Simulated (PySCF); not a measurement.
```xyz
17
charge 0, multiplicity 1
C    -0.7452    1.4855   -1.3219
B    -0.9567    0.6334   -0.0124
C    -1.8663   -0.6564   -0.0391
P    -0.1527    1.1506    1.6078
Si    1.3471   -0.4996    1.7847
P     2.4741   -0.9235   -0.1227
H    -1.5061    1.3197   -2.0822
H     0.2134    1.2068   -1.7669
H    -0.6864    2.5559   -1.1282
H    -2.9021   -0.3765   -0.2346
H    -1.5838   -1.3280   -0.8503
H    -1.8584   -1.2274    0.8886
H     0.7212    2.1079    1.1210
H     0.6416   -1.6744    2.3133
H     2.3457   -0.0573    2.7624
H     1.4407   -1.6210   -0.7267
H     3.0668   -2.0837    0.3436
```

Describe the molecule in this file.

It has 17 atoms: 2 carbon, 11 hydrogen, 1 boron, 2 phosphorus and 1 silicon (C₂H₁₁BP₂Si). As SMILES it reads `CB(C)P[SiH2]P`. It has no ring. Among its groups: Si–H bond. The point group is C1. Coordination: 2 C tetrahedral; 1 B trigonal planar; 2 P trigonal pyramidal; 1 Si tetrahedral.

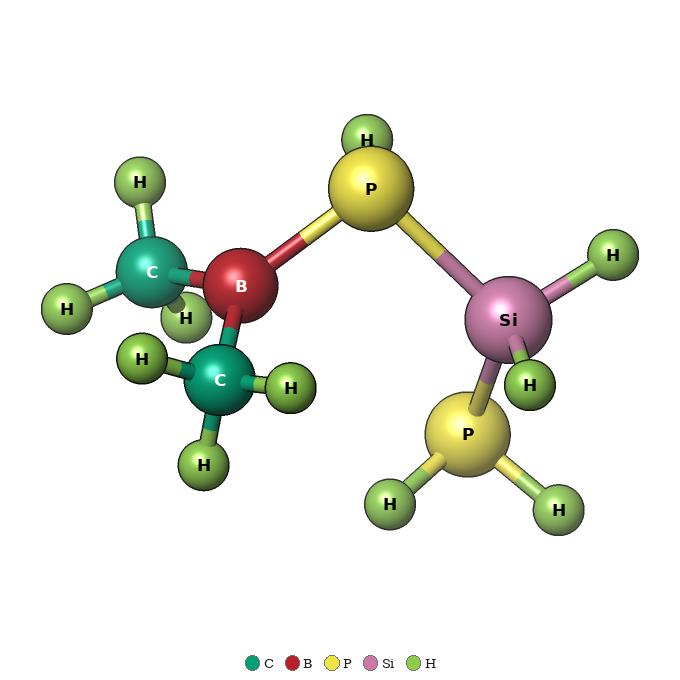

The picture comes from a calculation with PySCF.

Run time: the TDDFT CAM-B3LYP/def2-SVPD run behind this (17 atoms in its input) took 47 s of wall time on one thread (processor not recorded).
